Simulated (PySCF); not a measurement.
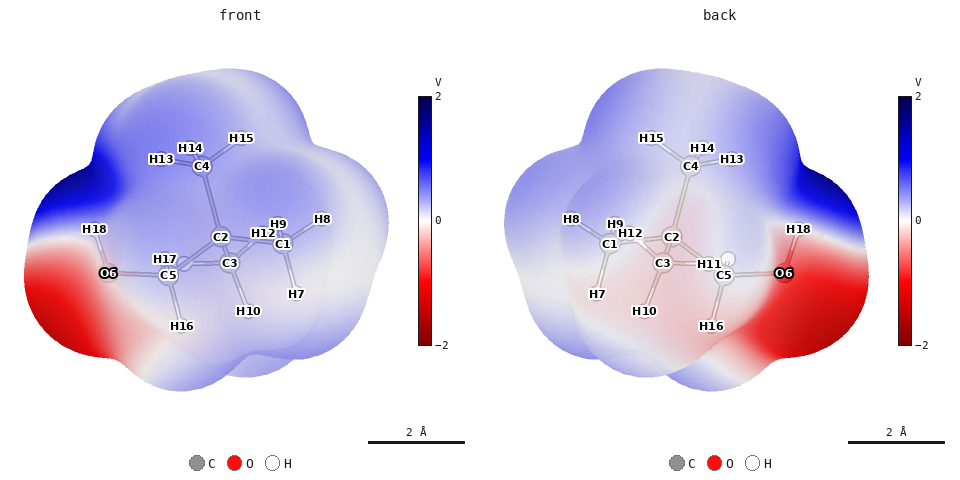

C₅H₁₂O (neopentyl alcohol). The electrostatic potential painted on the density surface at 0.001 e/bohr³, seen from the front and from behind; red is negative and blue positive.

Geometry: GFN2-xTB.

Computed with PySCF 2.14.0, PBE/pcSseg-1, SCF density, gas phase, non-relativistic.

```xyz
18

C    -0.8521    1.4323   -0.1024
C    -0.1401    0.0841    0.0186
C    -1.1281   -1.0559   -0.2324
C     0.4580   -0.0512    1.4230
C     0.9795    0.0276   -1.0409
O     1.7187   -1.1682   -1.0356
H    -1.2488    1.5678   -1.1060
H    -1.6778    1.4868    0.6033
H    -0.1655    2.2499    0.1073
H    -1.6441   -0.9096   -1.1784
H    -0.5997   -2.0054   -0.2771
H    -1.8687   -1.1035    0.5625
H     0.8675   -1.0475    1.5803
H     1.2463    0.6835    1.5804
H    -0.3126    0.1119    2.1731
H     0.5400    0.0891   -2.0395
H     1.6490    0.8912   -0.9072
H     2.1435   -1.2577   -0.1756
```

> Which sites attract a positive test charge, and which a negative one?

A positive charge is drawn to the negative regions and a negative charge to the positive ones. The most negative region (about −1.4 V) lies over O6, the most positive (about +1.6 V) over H18. O6 is a likely acceptor of a hydrogen bond.

Time and hardware: the PBE/pcSseg-1 NMR shielding run behind this (18 atoms in its input) took 34 s of wall time on one thread of Arm Neoverse V1, with a peak memory of 0.52 GiB. The host was shared with other jobs, which can slow a run.
